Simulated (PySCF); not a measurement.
# C5H8FN: what the fields show

```xyz
15

C     2.3772    0.4580    0.0856
N     1.1154    1.0492   -0.2450
C     0.0504    0.4029   -0.1994
C    -1.3719    0.8214   -0.4449
C    -1.8379   -0.5311    0.1270
C    -0.3813   -1.0201    0.1553
F     0.0516   -1.5210    1.3621
H     2.7899    1.0119    0.9292
H     2.3228   -0.6052    0.3406
H     3.0431    0.6020   -0.7658
H    -1.5966    0.9629   -1.5006
H    -1.6834    1.7095    0.1001
H    -2.2456   -0.4512    1.1316
H    -2.5135   -1.1126   -0.4950
H    -0.1246   -1.7685   -0.6029
```

Geometry: GFN2-xTB.

All numbers below come from PBE0/def2-SVPD, SCF density, gas phase (PySCF 2.14.0).

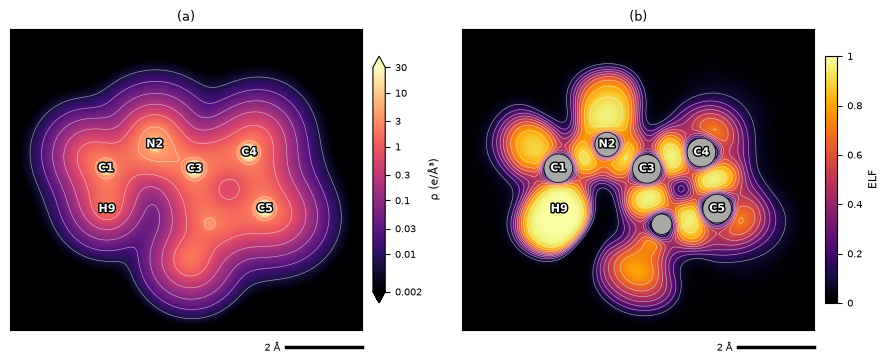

Figure 1. (a) total electron density; (b) electron localisation function on the plane of atoms C3, C4 and C5. Grey discs cover the atomic cores in the ELF map.

> Describe what can be read from this map.

- Atoms in the plane: C, N and H.
- C–N (1.25 Å): the density is about 2.9 e/Å³ at the midpoint; the ELF peaks at about 0.90 between the atoms: a multiple bond.
- C–C (1.50 Å): ρ at the midpoint is about 1.7 e/Å³; the ELF peaks at about 0.95 between the atoms, as expected for localised, covalent bonding.
- C–H (1.09 Å): the density is about 2 e/Å³ at the midpoint; the ELF climbs to about 1 towards the hydrogen, as it does in any bond to H; a covalent bond by its length.
- C–N (1.43 Å): ρ at the midpoint is about 2 e/Å³; the ELF peaks at about 0.95 between the atoms; a covalent bond.
- The ELF also peaks beside F7 and N2, away from the bonds: lone-pair regions.

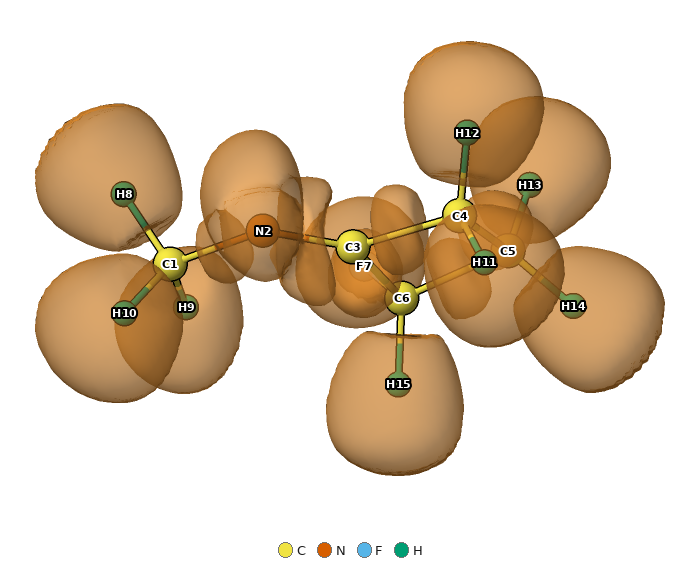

Figure 2. Isosurface of the ELF at 0.75 (orange), seen at an oblique angle. Only the valence region is drawn (cores and ρ < 0.01 e/Å³ removed).

> Where are the electrons localised?

At this value the surface marks out four regions between bonded C–C atoms (shared pairs), eight regions around hydrogen nuclei, one region on F in which the atom's valence shell and bonds are merged and one region on N in which the atom's valence shell and bonds are merged. Profiles from the grid: C–F (1.38 Å): the ELF peaks at about 0.85 between the atoms, as expected for a polar covalent bond.

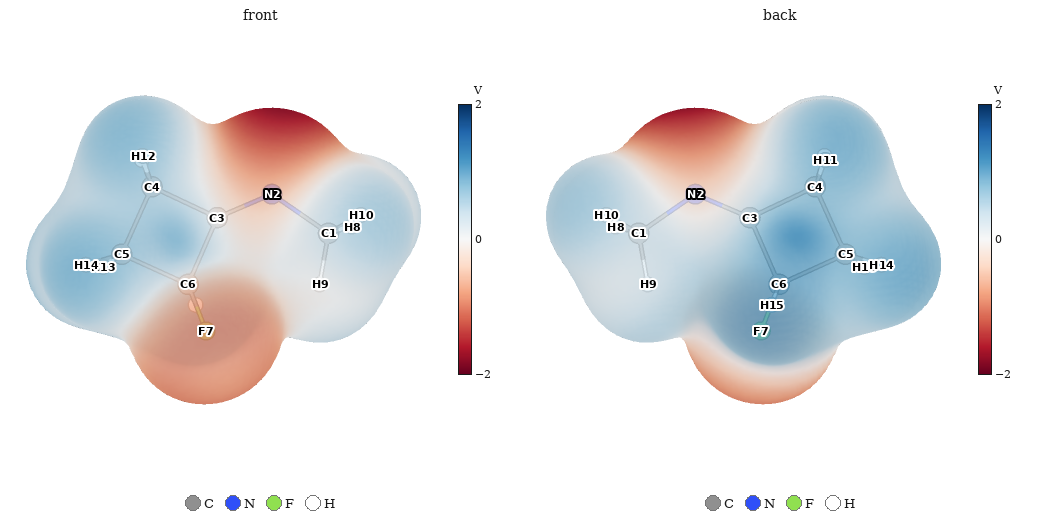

Figure 3. The molecular electrostatic potential painted on the density surface at 0.002 e/bohr³, seen from the front and from behind; the colour scale runs from red (negative) to blue (positive).

> Which sites attract a positive test charge, and which a negative one?

A positive charge is drawn to the negative regions and a negative charge to the positive ones. The most negative region (about −1.7 V) lies over N2, the most positive (about +1.1 V) over the C and H atoms. N2 is a likely acceptor of a hydrogen bond.

> What dipole moment does the calculation give?

Its dipole moment is 1.59 D.

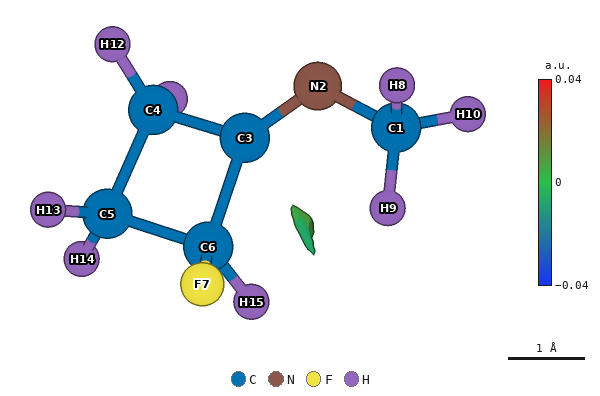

Figure 4. Non-covalent interaction (NCI) plot: the surface where the reduced density gradient is 0.5, for densities under 0.05 a.u., coloured by sign(λ₂)ρ; seen at a tilt.

> Identify the weak interactions.

Between H9 and C1 on one side and C6 and F7 on the other: a weak contact, attractive (blue-green) on one side and crowded (olive to red) on the other.

Time and hardware: the TDDFT PBE0/def2-SVPD run behind this (15 atoms in its input) took 22 s (wall time) on one thread of AMD EPYC 9R14, with a peak memory of 0.85 GiB. The host was shared, so the time is rough.
